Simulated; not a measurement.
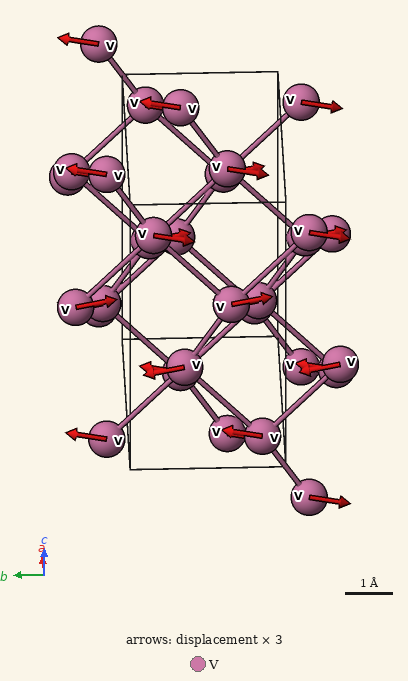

A relaxation of crystalline V (built on the iodine_64 type) (coarse preliminary run). The starting structure is drawn; red arrows show the displacements (the part carried along by the change of the cell is left out), magnified 3 times.

A ball-and-stick model of the conventional cell (2 times the calculation's cell), seen from a free direction. Lengths and directions refer to the drawn axes.

Case: iodine type (Cmce, No. 64).

Computed with an electronic-structure code, DFT r2SCAN, scalar-relativistic, plane waves, PAW.

The input:
```yaml
crystal:
  lattice:
    - [2.5372750509, -1.6769447097, 0.0]
    - [2.5372750509, 1.6769447097, 0.0]
    - [0.0, 0.0, 6.8406753956]
  atoms:
    - { symbol: V, position: [0.85, 0.15, 0.117] }
    - { symbol: V, position: [0.65, 0.35, 0.617] }
    - { symbol: V, position: [0.15, 0.85, 0.883] }
    - { symbol: V, position: [0.35, 0.65, 0.383] }
basis:
  ecutwfc: 500
kpoints:
  mp_grid: { grid: [6, 6, 4] }
hamiltonian:
  xc: r2scan
scf:
  occupations: { method: gaussian, width: 0.1 }
  lower_state_search: "off"
output:
  forces: true
  stress: true
  eigenvalues: true
relax:
  adjacent_minimum: "off"
  f_tol: 0.04
  max_steps: 70
  cell: { stress_tol: 0.4 }
```

What did the optimiser do to the structure, and how much energy did it gain?

Answer. The energy falls by 1.810 eV per cell of the calculation in 7 accepted moves (9 points after the start). Largest force component: 0.65 eV/Å at the start, 0.005 eV/Å at the end. The pressure goes from −4.64 to −0.13 GPa. The line search rejected the trial step at point 5 of the run. The SCF was repeated once at an unchanged geometry on a basis and grid sized afresh for the cell, which shifted the energy by 2.4 meV per cell of the calculation at most. The largest moves relative to the cell, 0.31 Å, are those of V1, V2, V3 and V4. V3 goes roughly along −b. The volume changes by −8.3 %, with a 5.075 → 4.370 Å (−13.9 %), b 3.354 → 3.042 Å (−9.3 %), c 6.841 → 8.027 Å (+17.3 %). Some distances before and after: V1–V3 1.891 → 2.516 Å, V1–V1 3.041 → 2.662 Å, V1–V3 (another image) 2.841 → 2.518 Å, V1–V1 (another image) 3.354 → 3.042 Å. Among the angles between lasting bonds that change: V4–V1–V4 85.3° → 74.3°, V3–V1–V4 169.5° → 180.0°. The space group (tolerance 0.01 Å) goes from Cmce (No. 64) to Fmmm (No. 69). The run took about 60 core-seconds on a shared host.
